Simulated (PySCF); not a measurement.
RuOCl2: frequency calculation

The run: frequency calculation of RuOCl2. Method and program: RKS-based PBE0, Ru def2-SVP with ECP28, O def2-SVP, Cl def2-SVP; non-relativistic Hamiltonian with a scalar-relativistic core potential; density fitting (PySCF 2.14.0).

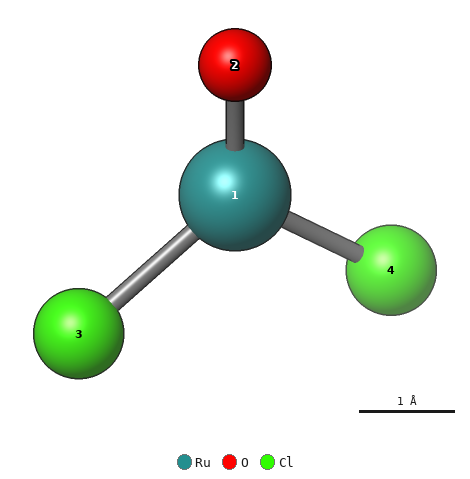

The structure (ball-and-stick view, seen at a tilt; atoms are numbered from 1 in the order of the input). Sticks mark near contacts.

**Input**
```python
from pyscf import gto, scf, dft
mol = gto.M(atom='''
Ru     0.000000     0.000000     0.351373
O      0.000000     0.000000     1.938661
Cl     1.785574     0.000000    -0.955439
Cl    -1.785574     0.000000    -0.955439''',
    basis={'Ru': 'def2-SVP', 'O': 'def2-SVP', 'Cl': 'def2-SVP'},
    ecp={'Ru': 'def2-SVP'},
    charge=0, spin=0)
mf = dft.RKS(mol, xc='PBE0')
mf.grids.atom_grid = (75, 302)
aux = {'Ru': 'def2-universal-JKFIT', 'O': 'def2-universal-JKFIT', 'Cl': 'def2-universal-JKFIT'}
mf = mf.density_fit(auxbasis=aux)
mf.conv_tol = 1e-09
mf.diis_space = 10
mf.max_cycle = 60
mf.verbose = 4
mf.kernel()
```

The script is an equivalent of the set-up of the self-consistent field. The run itself was carried out by a driver, which started from the orbitals of the step before it where there was one and computed the further properties.

Machine: 2 threads of Arm Neoverse N1, 54 GiB of memory available, shared host.

Command:
```bash
OMP_NUM_THREADS=2 python axn.py task.json out
```

**Output**
```
init E= -1089.7996050427
  HOMO = -0.285511043298333  LUMO = -0.169880197125138  gap/eV = 3.14648
cycle= 1 E= -1089.79960504254  delta_E= 1.57e-10  |g|= 2.56e-05  |ddm|= 3.79e-05
  HOMO = -0.285507499512557  LUMO = -0.169871498722525  gap/eV = 3.14662
cycle= 2 E= -1089.7996050415  delta_E= 1.04e-09  |g|= 6.65e-05  |ddm|= 9.4e-05
  HOMO = -0.285509695078869  LUMO = -0.169877457351432  gap/eV = 3.14651
cycle= 3 E= -1089.79960504272  delta_E= -1.22e-09  |g|= 7.45e-06  |ddm|= 6.7e-05
  HOMO = -0.285509991439238  LUMO = -0.169877664668141  gap/eV = 3.14652
cycle= 4 E= -1089.79960504273  delta_E= -7.28e-12  |g|= 3.44e-07  |ddm|= 4.37e-06
  HOMO = -0.285509989443424  LUMO = -0.16987768158062  gap/eV = 3.14652
Extra cycle  E= -1089.79960504272  delta_E= 2.5e-12  |g|= 5.97e-07  |ddm|= 8.23e-07
converged SCF energy = -1089.79960504272
```

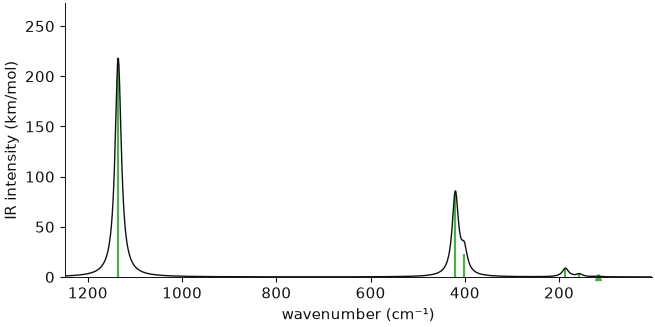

Harmonic infrared spectrum, unscaled: sticks (degenerate modes added up, dark ones marked on the axis) with a Lorentzian envelope of 16 cm⁻¹ full width, scaled to the tallest stick. 6 modes from 117 to 1136 cm⁻¹, none imaginary. The strongest line is at 1136 cm⁻¹ (218 km/mol). All modes, in cm⁻¹ (km/mol): 117 (0.6), 157 (2.7), 186 (8.6), 401 (23), 420 (83), 1136 (218).

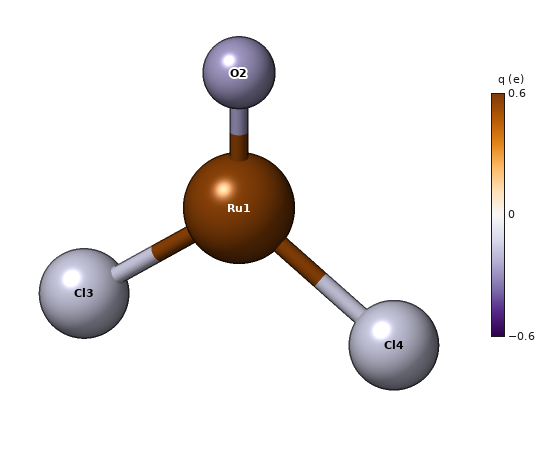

Mulliken charges, as the colour of each atom (ball-and-stick view, seen at a tilt; atoms are numbered from 1 in the order of the input). By element: Ru +0.57, O −0.27 and Cl −0.15 e.

**Key numbers**

- outcome: converged
- total energy: −1089.799605 hartree
- HOMO: −7.77 eV
- LUMO: −4.62 eV
- zero-point energy: 0.005507 hartree
- dipole moment: 0.82 D
- wavenumbers, lowest and highest: 117 and 1136 cm⁻¹
- wall time: 55 s (CPU time 95 s)
- peak memory: 0.96 GiB
